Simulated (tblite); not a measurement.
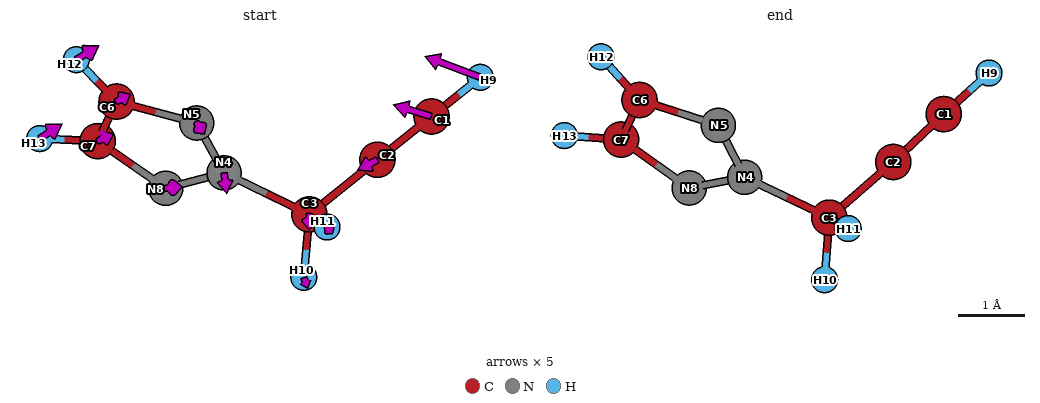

The structure of C₅H₅N₃ before (left) and after (right) a relaxation, at one scale. The purple arrows give the displacements, magnified 5 times.

Style: ball-and-stick. Shown at a tilt.

These are results of GFN2-xTB geometry optimisation, gas phase (tblite 0.8.0), not measurements. 

### Describe what moved and what it gained.

The largest move after the best rigid fit is that of H9, 0.18 Å. By element the largest moves are H 0.18 Å, C 0.13 Å, N 0.07 Å. Near-neighbour distances that change, for instance: N4–N8 1.370 → 1.309 Å, C2–C3 1.482 → 1.453 Å, N4–N5 1.338 → 1.309 Å, C1–H9 1.069 → 1.049 Å. Bond angles that change, for instance: N4–N8–C7 101.0° → 104.5°, N8–C7–H13 119.1° → 121.8°, H10–C3–H11 107.8° → 110.4°. Over 37 geometry steps the energy falls by 0.202 eV.

Run time: the GFN2-xTB geometry optimisation behind this (13 atoms in its input) needed 0.14 s of wall time on one thread of Intel Xeon 6975P-C, with a peak memory of 0.18 GiB. The host was shared with other jobs, which can slow a run.
